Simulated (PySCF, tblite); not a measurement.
**C5H10BClS: geometry, infrared bands and NMR shifts**

Aim: predict the infrared bands and NMR shifts of C5H10BClS (`CSCB(Cl)C1CC1`).

The runs use tblite 0.8.0 and PySCF 2.14.0, with density-fitted response routines of our own; the level of theory stands in each step. All values are computed, except where a source is named. Atoms count from 0, in the outputs and in this text.

**1. Starting geometry**

18 atoms, charge 0, multiplicity 1; geometry from: force field or distance geometry start.

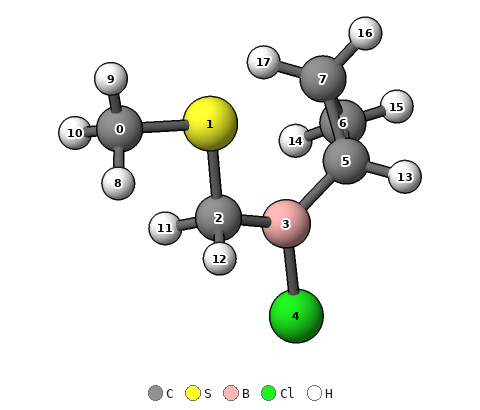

As it starts; carbon grey, sulfur yellow, boron pink, chlorine green, hydrogen white, atoms numbered.

**2. Geometry optimisation with GFN2-xTB**

Job settings and geometry (Å):

```
{"job": {"kind": "relax", "xc": "GFN2-xTB", "basis": "xTB"}, "charge": 0, "multiplicity": 1}
C      3.155200     0.835400    -0.681100
S      1.338400     0.675700    -0.933100
C      0.981700    -1.008900    -0.316100
B     -0.554900    -1.308000    -0.226500
Cl    -1.036000    -2.966100     0.489600
C     -1.727600    -0.370900    -0.679300
C     -2.588900     0.263500     0.385800
C     -1.649700     1.115700    -0.451500
H      3.623000    -0.097100    -1.029900
H      3.542200     1.747200    -1.147100
H      3.295200     0.856100     0.427000
H      1.394200    -1.072000     0.715400
H      1.550800    -1.700600    -0.925000
H     -2.317700    -0.785300    -1.524000
H     -2.300500     0.054800     1.440500
H     -3.680200     0.402600     0.198600
H     -2.215400     1.807700    -1.115700
H     -0.818600     1.556500     0.096000
```

Started as:

```console
> OMP_NUM_THREADS=1 python probes_run.py task.json out
```

One launch serves the whole session: the jobs run in the order shown.

The program printed:

```text
step      E/eV     max force
  0    -674.93910    1.762
  1    -675.14594    1.424
  2    -675.28709    0.605
  3    -675.31499    0.480
  4    -675.34783    0.456
  5    -675.36592    0.353
  6    -675.37933    0.226
  7    -675.38569    0.149
  8    -675.39115    0.181
  9    -675.39544    0.166
 10    -675.39830    0.106
 11    -675.40028    0.105
 12    -675.40238    0.110
 13    -675.40481    0.138
 14    -675.40751    0.143
 15    -675.41031    0.140
 16    -675.41308    0.158
 17    -675.41566    0.127
 18    -675.41776    0.117
 19    -675.41943    0.117
 20    -675.42106    0.093
 21    -675.42286    0.106
 22    -675.42470    0.117
 23    -675.42636    0.096
 24    -675.42763    0.086
 25    -675.42855    0.065
 26    -675.42927    0.058
 27    -675.42982    0.046
 28    -675.43025    0.050
 29    -675.43063    0.057
 30    -675.43102    0.060
 31    -675.43145    0.062
 32    -675.43189    0.050
 33    -675.43229    0.057
 34    -675.43270    0.068
 35    -675.43326    0.084
 36    -675.43426    0.116
 37    -675.43598    0.141
 38    -675.43831    0.138
 39    -675.44084    0.125
 40    -675.44357    0.127
 41    -675.44635    0.157
 42    -675.44976    0.172
 43    -675.45334    0.148
 44    -675.45591    0.122
 45    -675.45616    0.290
 46    -675.45944    0.095
 47    -675.46095    0.094
 48    -675.46653    0.139
 49    -675.46869    0.140
 50    -675.47258    0.175
 51    -675.47636    0.278
 52    -675.47665    0.321
 53    -675.48573    0.148
 54    -675.49146    0.125
 55    -675.49989    0.247
 56    -675.50299    0.209
 57    -675.51282    0.185
 58    -675.51344    0.461
 59    -675.52295    0.205
 60    -675.53003    0.208
 61    -675.53830    0.171
 62    -675.54526    0.185
 63    -675.54946    0.138
 64    -675.55387    0.142
 65    -675.55719    0.114
 66    -675.55924    0.120
 67    -675.56205    0.122
 68    -675.56463    0.113
 69    -675.56614    0.102
 70    -675.56771    0.094
 71    -675.56974    0.112
 72    -675.57235    0.110
 73    -675.57509    0.095
 74    -675.57681    0.079
 75    -675.57868    0.095
 76    -675.58069    0.099
 77    -675.58257    0.094
 78    -675.58385    0.072
 79    -675.58460    0.065
 80    -675.58514    0.060
 81    -675.58572    0.068
 82    -675.58620    0.042
 83    -675.58648    0.036
 84    -675.58670    0.039
 85    -675.58699    0.045
 86    -675.58743    0.061
 87    -675.58799    0.058
 88    -675.58853    0.047
 89    -675.58900    0.044
 90    -675.58948    0.043
 91    -675.59003    0.065
 92    -675.59062    0.063
 93    -675.59111    0.043
 94    -675.59148    0.039
 95    -675.59183    0.053
 96    -675.59227    0.061
 97    -675.59282    0.058
 98    -675.59338    0.054
 99    -675.59386    0.051
100    -675.59420    0.047
101    -675.59446    0.027
102    -675.59462    0.026
103    -675.59472    0.021
104    -675.59481    0.021
105    -675.59491    0.019
106    -675.59501    0.020
107    -675.59511    0.028
108    -675.59521    0.028
109    -675.59533    0.022
110    -675.59542    0.018
111    -675.59548    0.017
112    -675.59552    0.016
113    -675.59558    0.017
114    -675.59568    0.021
115    -675.59587    0.027
116    -675.59614    0.035
117    -675.59646    0.042
118    -675.59678    0.041
119    -675.59712    0.049
120    -675.59761    0.051
121    -675.59822    0.062
122    -675.59914    0.067
123    -675.60004    0.091
124    -675.60128    0.088
125    -675.60301    0.146
126    -675.60634    0.220
127    -675.60865    0.254
128    -675.61318    0.203
129    -675.61728    0.247
130    -675.61983    0.137
131    -675.62378    0.100
132    -675.62591    0.255
133    -675.63011    0.148
134    -675.63284    0.123
135    -675.63783    0.239
136    -675.64276    0.188
137    -675.64658    0.161
138    -675.65068    0.120
139    -675.65244    0.095
140    -675.65412    0.098
141    -675.65622    0.121
142    -675.65841    0.136
143    -675.66128    0.186
144    -675.66549    0.153
145    -675.67015    0.129
146    -675.67350    0.192
147    -675.67587    0.167
148    -675.67866    0.165
149    -675.68180    0.116
150    -675.68431    0.095
151    -675.68595    0.090
152    -675.68696    0.074
153    -675.68776    0.052
154    -675.68846    0.042
155    -675.68900    0.048
156    -675.68940    0.046
157    -675.68966    0.039
158    -675.68985    0.029
159    -675.69002    0.027
160    -675.69017    0.029
161    -675.69032    0.026
162    -675.69048    0.027
163    -675.69066    0.029
164    -675.69086    0.025
165    -675.69109    0.029
166    -675.69139    0.034
167    -675.69175    0.038
168    -675.69217    0.048
169    -675.69258    0.043
170    -675.69294    0.046
171    -675.69320    0.038
172    -675.69342    0.028
173    -675.69357    0.027
174    -675.69367    0.025
175    -675.69377    0.022
176    -675.69388    0.026
177    -675.69399    0.029
178    -675.69414    0.032
179    -675.69438    0.036
180    -675.69474    0.042
181    -675.69510    0.052
182    -675.69535    0.031
183    -675.69548    0.019
184    -675.69554    0.022
185    -675.69559    0.014
186    -675.69563    0.007
```

The steps of the relaxation: (not every step is listed)

| step | energy from step 0 (eV) | largest force (eV/Å) |
| --- | --- | --- |
| 0 | 0.0000 | 1.7618 |
| 1 | -0.2068 | 1.4240 |
| 2 | -0.3480 | 0.6047 |
| 3 | -0.3759 | 0.4800 |
| 4 | -0.4087 | 0.4559 |
| 5 | -0.4268 | 0.3526 |
| 6 | -0.4402 | 0.2256 |
| 7 | -0.4466 | 0.1493 |
| 8 | -0.4520 | 0.1814 |
| 25 | -0.4894 | 0.0651 |
| 42 | -0.5107 | 0.1724 |
| 59 | -0.5838 | 0.2053 |
| 76 | -0.6416 | 0.0986 |
| 93 | -0.6520 | 0.0430 |
| 110 | -0.6563 | 0.0179 |
| 127 | -0.6695 | 0.2542 |
| 144 | -0.7264 | 0.1526 |
| 161 | -0.7512 | 0.0264 |
| 178 | -0.7550 | 0.0322 |
| 181 | -0.7560 | 0.0520 |
| 182 | -0.7562 | 0.0314 |
| 183 | -0.7564 | 0.0193 |
| 184 | -0.7564 | 0.0219 |
| 185 | -0.7565 | 0.0145 |
| 186 | -0.7565 | 0.0073 |

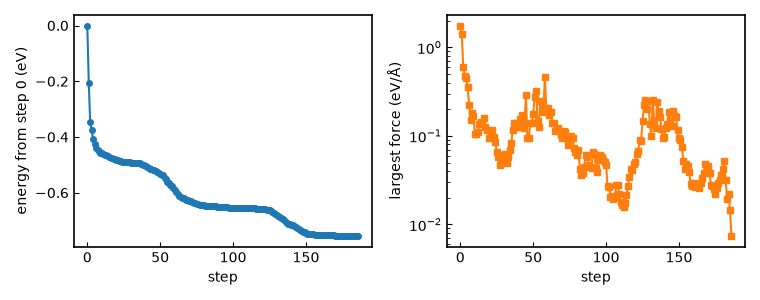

Energy and largest force along the relaxation.

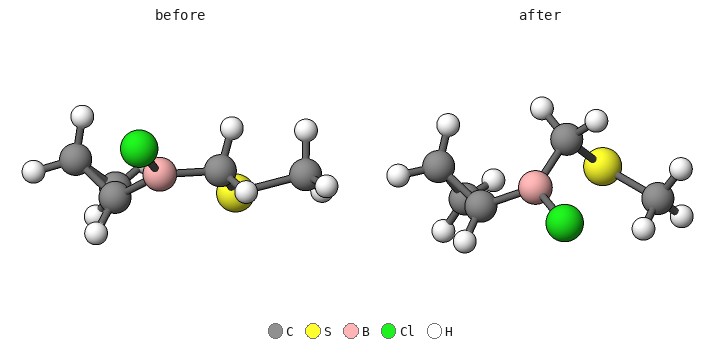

The geometry before (left) and after (right).

Distances of close pairs at the start and the end, largest changes first:

| bond | before (Å) | after (Å) | change (Å) |
| --- | --- | --- | --- |
| B3–Cl4 | 1.869 | 1.724 | -0.145 |
| C6–C7 | 1.520 | 1.479 | -0.041 |
| C6–H15 | 1.116 | 1.079 | -0.037 |
| C7–H16 | 1.114 | 1.079 | -0.035 |
| C6–H14 | 1.113 | 1.079 | -0.034 |
| C0–H10 | 1.117 | 1.087 | -0.030 |
| C0–S1 | 1.841 | 1.812 | -0.029 |
| C5–H13 | 1.111 | 1.086 | -0.025 |

The next job starts from the end point, and lists it.

**3. Harmonic vibrations with GFN2-xTB**

Job settings and geometry (Å):

```
{"job": {"kind": "ir", "xc": "GFN2-xTB", "basis": "xTB"}, "charge": 0, "multiplicity": 1}
C      2.938509     0.222010    -1.050337
S      1.666217     1.086268    -0.092263
C      0.812312    -0.344303     0.710171
B     -0.131111    -0.952745    -0.402212
Cl     0.469328    -2.244936    -1.372634
C     -1.543534    -0.397732    -0.712540
C     -2.476295     0.056448     0.402312
C     -1.883467     1.069106    -0.497997
H      2.473180    -0.452108    -1.762849
H      3.502659     0.987474    -1.573212
H      3.590811    -0.324864    -0.374590
H      0.290914     0.100748     1.555579
H      1.595875    -0.997726     1.090822
H     -2.062751    -0.848391    -1.553204
H     -2.115251    -0.009516     1.417042
H     -3.521671    -0.189904     0.296085
H     -2.512091     1.537817    -1.239158
H     -1.102391     1.708673    -0.117431
```

The program printed:

```text
mode    cm-1     km/mol
  1      30.6      3.80
  2      64.4      0.46
  3      83.6      3.70
  4      95.5      1.55
  5     139.9      1.63
  6     180.4      6.82
  7     205.7      4.14
  8     226.9      2.35
  9     294.5      3.50
 10     345.9      0.06
 11     503.6     25.60
 12     596.7     25.85
 13     691.1     14.15
 14     736.0     16.61
 15     754.2      3.37
 16     809.4      0.22
 17     874.4      6.57
 18     897.7     38.29
 19     905.2      0.76
 20     948.5      0.90
 21     963.2     20.69
 22     975.0     77.49
 23    1016.4    139.91
 24    1062.2      8.25
 25    1072.6      0.68
 26    1085.3     17.60
 27    1110.8      0.97
 28    1156.9      7.19
 29    1161.2      5.37
 30    1171.4     98.16
 31    1265.2      5.11
 32    1319.3      3.71
 33    1355.1     73.07
 34    1437.8      4.26
 35    1439.6      2.36
 36    1448.0      7.79
 37    1448.7     10.16
 38    1485.4      5.71
 39    2991.9     12.97
 40    3009.5      4.67
 41    3020.5      7.19
 42    3025.0     35.19
 43    3036.4      4.95
 44    3060.5      3.89
 45    3090.5     18.39
 46    3092.6     10.10
 47    3097.0     12.56
 48    3115.4     47.48
```

The strongest bands and the atoms that carry them (share of the mass-weighted mode):

| cm⁻¹ | km/mol | atoms |
| --- | --- | --- |
| 597 | 25.9 | C2 30 %, C5 18 %, B3 16 %, Cl4 13 % |
| 898 | 38.3 | B3 31 %, H9 15 % |
| 975 | 77.5 | B3 25 %, H13 13 %, C2 13 % |
| 1016 | 139.9 | C5 22 %, C7 15 %, C6 14 % |
| 1171 | 98.2 | B3 42 %, C5 13 % |
| 1355 | 73.1 | C5 39 %, H13 15 % |
| 3025 | 35.2 | H13 92 % |
| 3115 | 47.5 | H17 41 %, H16 21 %, H14 14 %, H15 13 % |

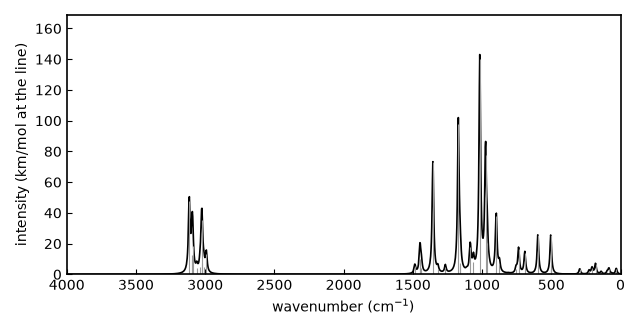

The infrared spectrum from these modes, unscaled. Lines are broadened to a width of 14 cm⁻¹ (Lorentzian).

**4. Nuclear shieldings: PBE0/pcSseg-1**

Same as in step 3 but for these lines:

```diff
@@ -1,2 +1,2 @@
-{"job": {"kind": "ir", "xc": "GFN2-xTB", "basis": "xTB"}, "charge": 0, "multiplicity": 1}
+{"job": {"kind": "nmr", "xc": "PBE0", "basis": "pcSseg-1"}, "charge": 0, "multiplicity": 1}
 C      2.938509     0.222010    -1.050337
```

Level: GIAO PBE0/pcSseg-1 NMR shielding, non-relativistic, gas phase.

The program printed:

```text
coarse grid: 15968 points
cycle   1  E = -1079.0995501480  dE =  9.160e-01  |g| = 3.665e-01  |ddm| = 3.757e+00
cycle   2  E = -1079.1025828769  dE = -3.033e-03  |g| = 3.721e-01  |ddm| = 6.895e-01
cycle   3  E = -1079.1369052215  dE = -3.432e-02  |g| = 5.284e-02  |ddm| = 3.390e-01
cycle   4  E = -1079.1375418785  dE = -6.367e-04  |g| = 1.845e-02  |ddm| = 7.568e-02
cycle   5  E = -1079.1376142959  dE = -7.242e-05  |g| = 4.429e-03  |ddm| = 2.364e-02
cycle   6  E = -1079.1376184107  dE = -4.115e-06  |g| = 1.889e-03  |ddm| = 6.268e-03
final grid: 144464 points
cycle   7  E = -1079.1851985904  dE = -4.861e-05  |g| = 1.010e-02  |ddm| = 3.193e-02
cycle   8  E = -1079.1851854151  dE =  1.318e-05  |g| = 1.234e-02  |ddm| = 1.752e-02
cycle   9  E = -1079.1852232376  dE = -3.782e-05  |g| = 7.169e-04  |ddm| = 1.044e-02
cycle  10  E = -1079.1852233411  dE = -1.034e-07  |g| = 2.120e-04  |ddm| = 1.086e-03
cycle  11  E = -1079.1852233513  dE = -1.024e-08  |g| = 7.503e-05  |ddm| = 2.898e-04
cycle  12  E = -1079.1852233528  dE = -1.467e-09  |g| = 2.053e-05  |ddm| = 9.290e-05
cycle  13  E = -1079.1852233529  dE = -1.003e-10  |g| = 3.970e-06  |ddm| = 2.261e-05
converged SCF energy = -1079.1852233529

GIAO shielding tensors (ppm)
atom      isotropic    diamagn.    paramagn.     s11        s22        s33       span
  0 C      165.213     251.330     -86.117    146.973    163.144    185.523     38.551
  1 S      588.111    1057.512    -469.400    409.197    577.813    777.324    368.126
  2 C      161.116     254.416     -93.299    148.970    157.970    176.409     27.439
  3 B       38.304     187.360    -149.056    -24.369     35.685    103.596    127.965
  4 Cl     687.729    1149.294    -461.565    428.574    687.802    946.812    518.238
  5 C      174.120     252.565     -78.444    130.148    166.858    225.354     95.206
  6 C      172.794     254.215     -81.421    147.237    173.457    197.688     50.452
  7 C      170.989     250.481     -79.492    142.525    172.014    198.427     55.903
  8 H       29.108      30.730      -1.622     22.419     30.462     34.444     12.025
  9 H       29.932      28.776       1.155     24.633     26.482     38.680     14.047
 10 H       29.843      29.518       0.326     25.052     26.769     37.710     12.658
 11 H       29.882      32.708      -2.826     25.005     28.855     35.786     10.781
 12 H       30.069      32.271      -2.202     25.865     27.976     36.367     10.502
 13 H       31.104      31.468      -0.364     23.557     29.853     39.902     16.346
 14 H       30.920      32.195      -1.274     24.654     29.886     38.222     13.567
 15 H       30.753      29.798       0.955     24.615     26.156     41.487     16.871
 16 H       30.569      29.697       0.872     24.826     26.218     40.663     15.837
 17 H       30.803      31.802      -0.999     24.171     29.416     38.822     14.651
```

Wall time 79 s (1 thread of Arm Neoverse N1, shared host); peak memory 0.9 GiB.

The references, computed at this level on geometries of the same kind, shield at (ppm): 1H TMS 31.72, 13C TMS 186.9, 11B BF3·OEt2 100.1, 33S CS2 504, 35Cl HCl 950. Their shielding less the atom's gives the shift. The references are single molecules in the gas phase. Atoms listed in one row are averaged.

| atoms | environment | σ (ppm) | δ (ppm) | δ scaled to CDCl3 |
| --- | --- | --- | --- | --- |
| C2 | sp3 CH2 bonded to B and S | 161.1 | 25.8 | 18.9 |
| C0 | methyl carbon bonded to S | 165.2 | 21.7 | 14.9 |
| C6, C7 | three-membered-ring carbon | 171.9 | 15.0 | 12.8 |
| C5 | three-membered-ring carbon | 174.1 | 12.8 | 10.6 |
| H8, H9, H10 | hydrogen on a methyl carbon bonded to S | 29.63 | 2.09 | 2.08 |
| H11, H12 | hydrogen on an sp3 CH2 bonded to B and S | 29.98 | 1.74 | 1.75 |
| H15, H16 | hydrogen on a three-membered-ring carbon | 30.66 | 1.06 | 1.10 |
| H14, H17 | hydrogen on a three-membered-ring carbon | 30.86 | 0.86 | 0.91 |
| H13 | hydrogen on a three-membered-ring carbon | 31.10 | 0.61 | 0.68 |
| S1 | sulfide sulfur | 588 | -84 | – |
| B3 | boron bonded to 2 C, Cl | 38.3 | 61.8 | – |
| Cl4 | chlorine bonded to B | 688 | 262 | – |

The scaled column applies a straight-line fit of computed shieldings to shifts measured in CDCl3, with any fitted terms for Cl, Br or S neighbours (root-mean-square error 0.16 ppm for H, 1.9 ppm for C).

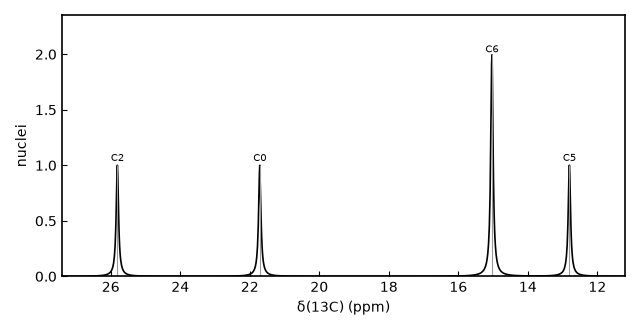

13C lines at the computed shifts, without couplings. Lines are broadened to a width of 0.08 ppm (Lorentzian).

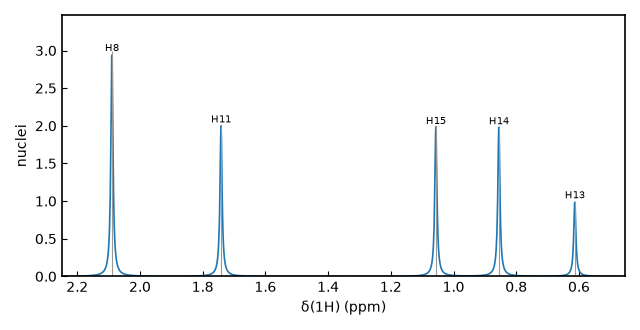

1H lines at the computed shifts, without couplings. Lines are broadened to a width of 0.01 ppm (Lorentzian).

The run also stored atomic charges by several schemes (e):

| atoms | Mulliken | IAO | Hirshfeld | ESP fit |
| --- | --- | --- | --- | --- |
| C0 | -0.38 | -0.50 | -0.12 | -0.53 |
| S1 | -0.09 | 0.10 | 0.02 | -0.13 |
| C2 | -0.52 | -0.48 | -0.15 | -0.46 |
| B3 | 0.57 | 0.20 | 0.16 | 0.29 |
| Cl4 | -0.22 | -0.07 | -0.05 | -0.16 |
| C5 | -0.46 | -0.28 | -0.13 | -0.20 |
| C6, C7 | -0.19 | -0.26 | -0.08 | -0.26 |

Hirshfeld charges:

C0 -0.12; S1 0.02; C2 -0.15; B3 0.16; Cl4 -0.05; C5 -0.13; C6 -0.08; C7 -0.08; H8 0.03; H9 0.05; H10 0.04; H11 0.05; H12 0.04; H13 0.04; H14 0.05; H15 0.05; H16 0.05; H17 0.04

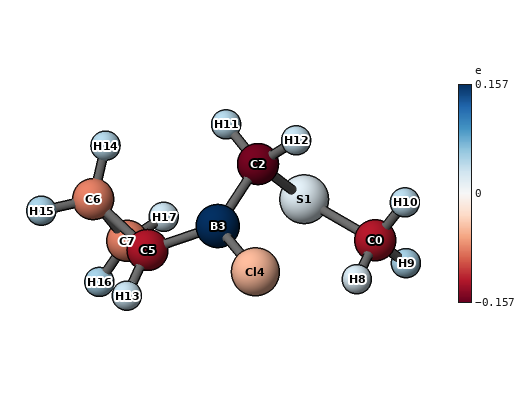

Hirshfeld charges, as colours on the atoms.

Mayer bond orders: C0–S1 1.00, S1–C2 0.97, C2–B3 0.95, B3–Cl4 1.13, B3–C5 1.00, C5–C6 0.92, C6–C7 0.99, C7–C5 0.93.

Ring of atoms C5, C6, C7: NICS(0) -44.5, NICS(1) -8.2, NICS(1)zz -25.0 ppm (means of both faces).

In rings of three or four atoms NICS is ruled by the nearby σ bonds, so it says little on aromaticity.

The fields below are evaluated on a grid from the run's orbitals.

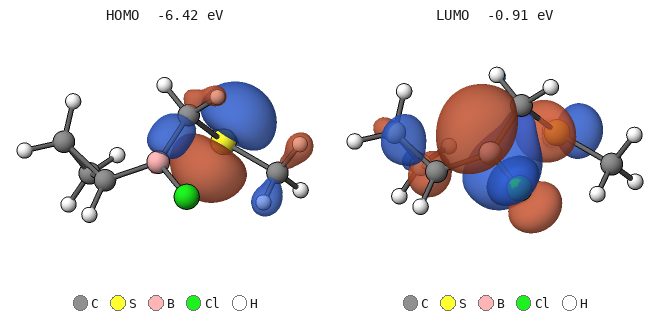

Frontier orbitals at PBE0/pcSseg-1; each surface holds 70 % of the orbital's density, blue and red mark the sign.

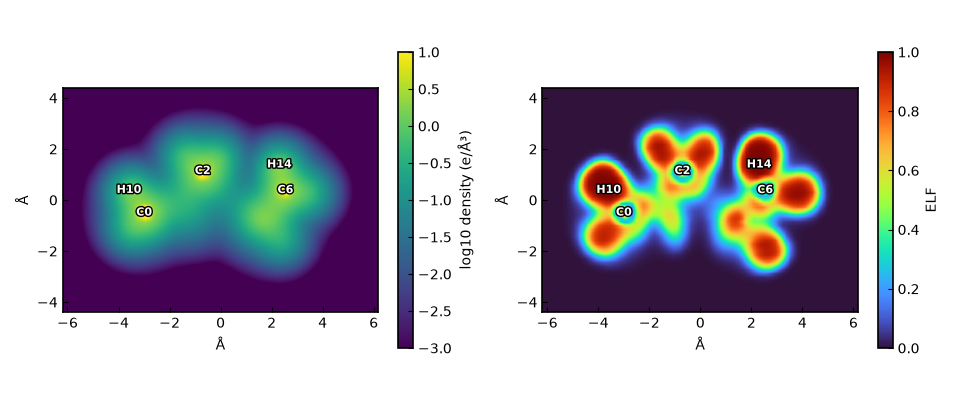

Density (left) and ELF (right) in a plane through or near 5 of the atoms.

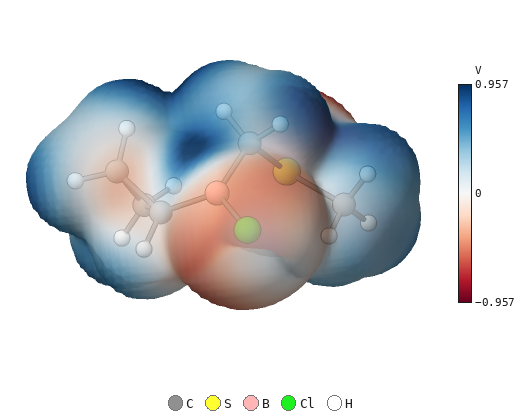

The potential that a unit positive charge feels on the 0.002 e/bohr³ surface, from -0.96 V near S1 to 0.94 V near H11.

**5. Outcome**

| quantity | value |
| --- | --- |
| strongest single infrared mode (GFN2-xTB) | 1016 cm⁻¹, 140 km/mol |
| zero-point energy (GFN2-xTB) | 88.5 kcal/mol |
| 13C shifts against TMS (PBE0/pcSseg-1, means over atoms taken as alike) | 25.8, 21.7, 15.0, 12.8 ppm |
| 1H shifts against TMS (PBE0/pcSseg-1, means over atoms taken as alike) | 2.09, 1.74, 1.06, 0.86, 0.61 ppm |
| 33S shifts against CS2 (PBE0/pcSseg-1) | -84 ppm |
| 11B shifts against BF3·OEt2 (PBE0/pcSseg-1) | 61.8 ppm |
| 35Cl shifts against HCl (PBE0/pcSseg-1) | 262 ppm |
| surface potential, least and greatest | -0.96 V and 0.94 V |

Over 186 steps the energy fell by 0.757 eV; of the close pairs, B3–Cl4 changed most, 1.869 to 1.724 Å. No mode is imaginary among the 48: a minimum at this level. The strongest single mode, at 1016 cm⁻¹, has its largest shares on C5, C7 and C6 (the list is cut at 3 atoms). Unscaled tight-binding wavenumbers are off by several per cent, some by more. Its intensities can rank the bands wrongly. At PBE0/pcSseg-1: Shielding is most anisotropic at Cl4 (span 518 ppm, paramagnetic term -462 ppm). By nearest atom (PBE0/pcSseg-1), the HOMO sits on S1 72 % and the LUMO on B3 50 %; S1 13 %.
